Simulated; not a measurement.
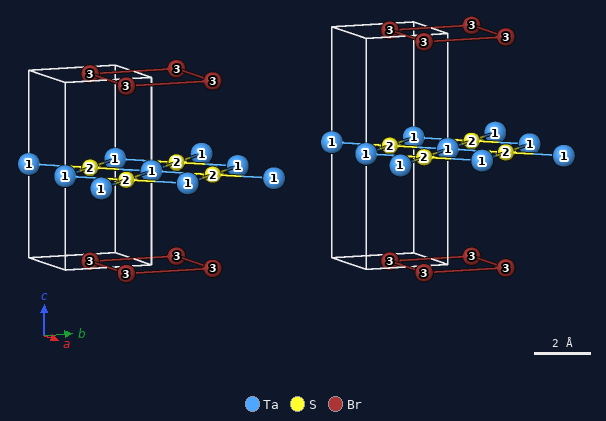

Two geometries of solid TaSBr (a generated structure, set up in P4/mmm) (coarse preliminary run), drawn at one scale. One is the start of a relaxation, the other its converged end. Style: ball-and-stick. Shown: the cell of the calculation, repeated 2 × 2 × 1 with one cell outlined, slightly off an axis.

Level of theory: DFT PBE, scalar-relativistic, plane waves, PAW. Set-up: plane-wave cutoff 420 eV; k-point mesh 6 × 6 × 2; occupations gaussian; smearing width 0.1 eV; collinear spin; cell and atoms relaxed; force threshold 0.04 eV/Å; at most 70 steps.

Question: Which one is relaxed?

Answer: The left one is the relaxed one. The atoms keep their places relative to the cell (all moves are under 0.005 Å). The drawn cell changes as follows: a = b 3.218 → 3.401 Å (+5.7 %), c 8.473 → 6.879 Å (−18.8 %); the volume changes by −9.3 %. Some distances before and after: Br3–Br3 3.218 → 3.401 Å, Ta1–Ta1 3.218 → 3.401 Å, Ta1–S2 2.276 → 2.405 Å. The space group stays P4/mmm (No. 123). Over 5 accepted moves (6 points after the start) the energy falls by 198 meV per atom. All forces vanish by symmetry, so only the cell relaxes. The pressure goes from 10.83 to 0.09 GPa. At 1 point the geometry stayed and the basis and grid were re-selected for the new cell (energy shift of 0.1 meV per atom at most each time).

Limits of the set-up: the k-point mesh may be coarse for a cell with partly filled bands.

Run time: the PBE cell relaxation behind this (3 atoms in its input) took 16 s (wall time) on one thread of AMD EPYC 9R14 (Zen 4), with a peak memory of 0.44 GiB. Launch command: `dft run input.yaml --threads 1 --pin off --max-ram 2048MiB --backend cpu --events-out ev --progress --plain --runs-dir out`. The host was shared with other jobs. The program was a development build.
